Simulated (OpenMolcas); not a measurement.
**C$_{8}$H$_{10}$O: excited-state calculation (part 1 of 5)**

System: C$_{8}$H$_{10}$O (2-ethylphenol).
Method: CASPT2/ANO-RCC-VDZ, DKH2 (OpenMolcas 26.06).

The geometry comes from this level: GFN2-xTB.

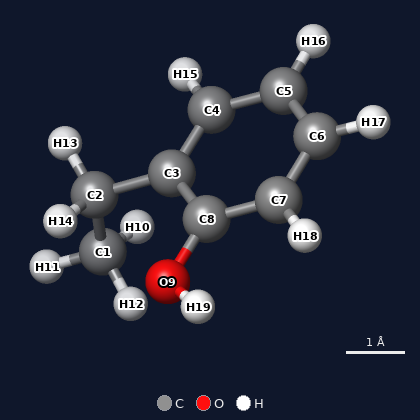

**Figure 1.** The structure (ball-and-stick view, seen at a tilt; atoms are numbered from 1 in the order of the input). Bond lengths as drawn: C–C 1.38 to 1.53 Å, C–H 1.08 to 1.09 Å, C–O 1.36 Å and H–O 0.96 Å.

**Input**
```
* C8H10O CASPT2
>>> EXPORT MOLCAS_PRINT=2

&GATEWAY
  Coord
  19
  bohr
  C      4.13169720     0.13042890    -2.43275782
  C      1.44057602     1.10467720    -2.83636553
  C     -0.14694510     0.64832724    -0.52870758
  C     -0.37709485     2.45730537     1.34971799
  C     -1.79355796     2.01837868     3.50581991
  C     -3.01428324    -0.27166703     3.80479348
  C     -2.80868104    -2.10725250     1.95437366
  C     -1.37823395    -1.66736205    -0.20051884
  O     -1.14901018    -3.45547760    -2.04536397
  H      5.00221844     1.07037867    -0.82427964
  H      5.27842081     0.48150222    -4.10187732
  H      4.10261431    -1.89146467    -2.07079968
  H      1.49498123     3.12522906    -3.25080137
  H      0.60223682     0.12075350    -4.44199023
  H      0.57188782     4.24923816     1.10838106
  H     -1.94428252     3.45876573     4.94271096
  H     -4.12908938    -0.64161871     5.47340275
  H     -3.76257699    -3.90411748     2.17855187
  H     -2.12087742    -4.92604358    -1.58428969
  Basis
  ANO-RCC-VDZ
  Group
  NoSym
  RICD

&SEWARD

&RASSCF
  FileOrb
  $CurrDir/step2.RasOrb
  Spin
  1
  Nactel
  4 0 0
  Inactive
  31
  Ras2
  4
  CIRoot
  3 3 1
  OrbListing
  Nothing
  OrbAppear
  Compact

&CASPT2
  Multistate
  all
  Sig2
  0.3

&RASSI
  NrOfJobIphs
  1 all
  IphNames
  JOBMIX
  EJob
```

Run on 1 thread of Arm Neoverse V2, 24 GiB of memory available, shared host.

Launch command:
```bash
export MOLCAS_MEM=1860
pymolcas step5.inp > step5.log
```

**Log**
```
--- Start Module: gateway ---

                                              &GATEWAY

                       available to each process: 1.9 GB of memory, 1 thread

++    Symmetry information:
      ---------------------

                    Character Table for C1

                             E
                    a        1  x, y, xy, Rz, z, xz, Ry, yz, Rx, I
--

++    Basis set information:
      ----------------------

      Basis set label: C.ANO-RCC...3S2P.

      Electronic valence basis set:
      ------------------
      Associated Effective Charge   6.000000 au
      Associated Actual Charge      6.000000 au
      Nuclear Model: Point charge

      Shell  nPrim  nBasis  Cartesian Spherical Contaminant
         s      14       3        X
         p       9       2        X

      Basis set label: O.ANO-RCC...3S2P.

      Electronic valence basis set:
      ------------------
      Associated Effective Charge   8.000000 au
      Associated Actual Charge      8.000000 au
      Nuclear Model: Point charge

      Shell  nPrim  nBasis  Cartesian Spherical Contaminant
         s      14       3        X
         p       9       2        X

      Basis set label: H.ANO-RCC...2S.

      Electronic valence basis set:
      ------------------
      Associated Effective Charge   1.000000 au
      Associated Actual Charge      1.000000 au
      Nuclear Model: Point charge

      Shell  nPrim  nBasis  Cartesian Spherical Contaminant
         s       8       2        X
--

++    Molecular structure info:
      -------------------------

                    ************************************************
                    **** Cartesian Coordinates / bohr, angstrom ****
                    ************************************************

     Center  Label                x              y              z                     x              y              z
        1      C1               4.131697       0.130429      -2.432758              2.186400       0.069020      -1.287360
        2      C2               1.440576       1.104677      -2.836366              0.762320       0.584570      -1.500940
        3      C3              -0.146945       0.648327      -0.528708             -0.077760       0.343080      -0.279780
        4      C4              -0.377095       2.457305       1.349718             -0.199550       1.300350       0.714240
        5      C5              -1.793558       2.018379       3.505820             -0.949110       1.068080       1.855200
        6      C6              -3.014283      -0.271667       3.804793             -1.595090      -0.143760       2.013410
        7      C7              -2.808681      -2.107252       1.954374             -1.486290      -1.115110       1.034210
        8      C8              -1.378234      -1.667362      -0.200519             -0.729330      -0.882330      -0.106110
        9      O9              -1.149010      -3.455478      -2.045364             -0.608030      -1.828560      -1.082360
       10      H10              5.002218       1.070379      -0.824280              2.647060       0.566420      -0.436190
       11      H11              5.278421       0.481502      -4.101877              2.793220       0.254800      -2.170620
       12      H12              4.102614      -1.891465      -2.070800              2.171010      -1.000920      -1.095820
       13      H13              1.494981       3.125229      -3.250801              0.791110       1.653800      -1.720250
       14      H14              0.602237       0.120753      -4.441990              0.318690       0.063900      -2.350600
       15      H15              0.571888       4.249238       1.108381              0.302630       2.248600       0.586530
       16      H16             -1.944283       3.458766       4.942711             -1.028870       1.830300       2.615570
       17      H17             -4.129089      -0.641619       5.473403             -2.185020      -0.339530       2.896400
       18      H18             -3.762577      -3.904117       2.178552             -1.991070      -2.065970       1.152840
       19      H19             -2.120877      -4.926044      -1.584290             -1.122320      -2.606750      -0.838370

                    *************************************************
                    **** InterNuclear Distances / bohr, angstrom ****
                    *************************************************

     Atom centers         bohr        angstrom
   19 H19       9 O9      1.821999        0.964160
   16 H16       5 C5      2.040120        1.079585
   17 H17       6 C6      2.040567        1.079822
   15 H15       4 C4      2.042017        1.080589
   18 H18       7 C7      2.046680        1.083056
   12 H12       1 C1      2.054243        1.087058
   11 H11       1 C1      2.055283        1.087609
   10 H10       1 C1      2.056335        1.088166
   14 H14       2 C2      2.061298        1.090792
   13 H13       2 C2      2.063334        1.091869
    9 O9        8 C8      2.579410        1.364965
    6 C6        5 C5      2.612253        1.382345
    7 C7        6 C6      2.614517        1.383543
    5 C5        4 C4      2.616830        1.384767
    4 C4        3 C3      2.617987        1.385379
    8 C8        7 C7      2.623594        1.388346
    8 C8        3 C3      2.643141        1.398690
    3 C3        2 C2      2.837915        1.501760
    2 C2        1 C1      2.890362        1.529514
   12 H12      10 H10     3.337007        1.765868
   12 H12      11 H11     3.337479        1.766118
   11 H11      10 H10     3.341513        1.768253
   14 H14      13 H13     3.353028        1.774346
   19 H19       8 C8      3.617367        1.914228
   14 H14       3 C3      4.019128        2.126831
   15 H15       3 C3      4.020366        2.127486
   13 H13       3 C3      4.029983        2.132575
   17 H17       7 C7      4.034244        2.134830
   15 H15       5 C5      4.039775        2.137757
   18 H18       8 C8      4.043284        2.139614
   16 H16       6 C6      4.044241        2.140120
   16 H16       4 C4      4.045812        2.140952
   18 H18       6 C6      4.049605        2.142959
   17 H17       5 C5      4.049898        2.143114
   14 H14       1 C1      4.061305        2.149150
   13 H13       1 C1      4.073119        2.155401
   12 H12       2 C2      4.080368        2.159238
   11 H11       2 C2      4.088878        2.163741
   10 H10       2 C2      4.090839        2.164779
   19 H19      18 H18     4.230660        2.238769
    9 O9        3 C3      4.488384        2.375151
    8 C8        4 C4      4.518672        2.391178
    6 C6        4 C4      4.519895        2.391825
    7 C7        5 C5      4.523084        2.393513
    9 O9        7 C7      4.535429        2.400046
    8 C8        6 C6      4.546114        2.405700
    7 C7        3 C3      4.565496        2.415956
    5 C5        3 C3      4.567908        2.417233
   19 H19       7 C7      4.576111        2.421574
   15 H15      13 H13     4.595429        2.431796
   14 H14       9 O9      4.647592        2.459400
   18 H18      17 H17     4.651266        2.461344
   16 H16      15 H15     4.653821        2.462696
   17 H17      16 H16     4.676341        2.474613
   14 H14      12 H12     4.682329        2.477782
   13 H13      11 H11     4.693404        2.483642
   14 H14      11 H11     4.702394        2.488400
    3 C3        1 C1      4.711731        2.493340
   13 H13      10 H10     4.734040        2.505146
    8 C8        2 C2      4.751587        2.514432
    4 C4        2 C2      4.759919        2.518840
   18 H18       9 O9      4.987331        2.639182
   14 H14       8 C8      5.010958        2.651685
   13 H13       4 C4      5.011544        2.651995
   15 H15       2 C2      5.118975        2.708845
   10 H10       3 C3      5.174879        2.738428
   12 H12       3 C3      5.185301        2.743943
    7 C7        4 C4      5.207054        2.755454
    8 C8        5 C5      5.243484        2.774732
    6 C6        3 C3      5.277049        2.792494
    9 O9        2 C2      5.303457        2.806468
   12 H12       9 O9      5.479630        2.899695
--

            Nuclear Potential Energy            430.80817537 au

--- Stop Module: gateway /rc=_RC_ALL_IS_WELL_ ---

--- Start Module: seward ---

                                              &SEWARD

                       available to each process: 1.9 GB of memory, 1 thread

               SEWARD will generate:
                  Multipole Moment integrals up to order  2
                  Kinetic Energy integrals
                  Nuclear Attraction integrals (point charge)
                  One-Electron Hamiltonian integrals
                  Velocity integrals
                  Relativistic Douglas-Kroll-Hess integrals:
                    - Parametrization         : EXP
                    - DKH order of Hamiltonian: 2
                    - DKH order of Properties : 0
                         - multipole moment operators
                         - electric potential operators
                         - contact operators
                  Orbital angular momentum around ( -0.4964  -0.2160   0.1646 )
                  Velocity quadrupole around ( -0.4964  -0.2160   0.1646 )
                  Atomic mean-field integrals
                  RI decomposed two-electron repulsion integrals stored Cholesky style
                   - acCD auxiliary basis
                   - CD Threshold:   1.00E-04

                   Integrals are discarded if absolute value <: 1.00E-14
                   Integral cutoff threshold is set to       <: 1.00E-16

            Nuclear Potential Energy            430.80817537 au

      Basis set specifications :
      Symmetry species         a
      Basis functions          101

--- Stop Module: seward /rc=_RC_ALL_IS_WELL_ ---
--- Module seward spent 2 seconds ---

--- Start Module: rasscf ---

                                              &RASSCF

                       available to each process: 1.9 GB of memory, 1 thread

      Header of the ONEINT file:
      --------------------------

      OrdInt status: non-squared

      Cartesian coordinates in angstrom:
      -----------------------------------------------------
      No.  Label        X            Y            Z
      -----------------------------------------------------
       1   C1         2.18640000   0.06902000  -1.28736000
       2   C2         0.76232000   0.58457000  -1.50094000
       3   C3        -0.07776000   0.34308000  -0.27978000
       4   C4        -0.19955000   1.30035000   0.71424000
       5   C5        -0.94911000   1.06808000   1.85520000
       6   C6        -1.59509000  -0.14376000   2.01341000
       7   C7        -1.48629000  -1.11511000   1.03421000
       8   C8        -0.72933000  -0.88233000  -0.10611000
       9   O9        -0.60803000  -1.82856000  -1.08236000
      10   H10        2.64706000   0.56642000  -0.43619000
      11   H11        2.79322000   0.25480000  -2.17062000
      12   H12        2.17101000  -1.00092000  -1.09582000
      13   H13        0.79111000   1.65380000  -1.72025000
      14   H14        0.31869000   0.06390000  -2.35060000
      15   H15        0.30263000   2.24860000   0.58653000
      16   H16       -1.02887000   1.83030000   2.61557000
      17   H17       -2.18502000  -0.33953000   2.89640000
      18   H18       -1.99107000  -2.06597000   1.15284000
      19   H19       -1.12232000  -2.60675000  -0.83837000
      -----------------------------------------------------
      Nuclear repulsion energy =  430.80817537

++    Wave function specifications:
      -----------------------------

      Number of closed shell electrons          62
      Number of electrons in active shells       4
      Max number of holes in RAS1 space          0
      Max nr of electrons in RAS3 space          0
      Number of inactive orbitals               31
      Number of active orbitals                  4
      Number of secondary orbitals              66
      Spin quantum number                      0.0
      State symmetry                             1
--

++    Orbital specifications:
      -----------------------

      Symmetry species                           1
                                                 a
      Frozen orbitals                            0
      Inactive orbitals                         31
      Active orbitals                            4
      RAS1 orbitals                              0
      RAS2 orbitals                              4
      RAS3 orbitals                              0
      Secondary orbitals                        66
      Deleted orbitals                           0
      Number of basis functions                101
--

++    CI expansion specifications:
      ----------------------------

      Number of CSFs                            20
      Number of spin combinations               21
      Number of determinants                    36
      Number of root(s) required                 3
      Root chosen for geometry opt.              3
      CI roots used                              1     2     3
      weights                                0.333 0.333 0.333
      highest root included in the CI            3
      max. size of the explicit Hamiltonian     20
--

++    Optimization specifications:
      ----------------------------

      RASSCF algorithm: LK RI/DF
      Maximum number of macro iterations       200
      Maximum number of SX iterations          100
      Threshold for RASSCF energy            1.000E-08
      Threshold for max MO rotation          1.000E-01
      Threshold for max BLB element          1.000E-04
      Level shift parameter                  5.000E-01
      Make Quasi-Newton update
--

      The MO-coefficients are taken from the file:
      step2.RasOrb
      Title: RASSCF average (pseudo-natural) orbitals

      Total molecular charge    0.00
```

The OpenMolcas run behind this (19 atoms in its input) took 11 s (wall time) on one thread of Arm Neoverse V2. The machine was shared with other jobs, which can slow a run.
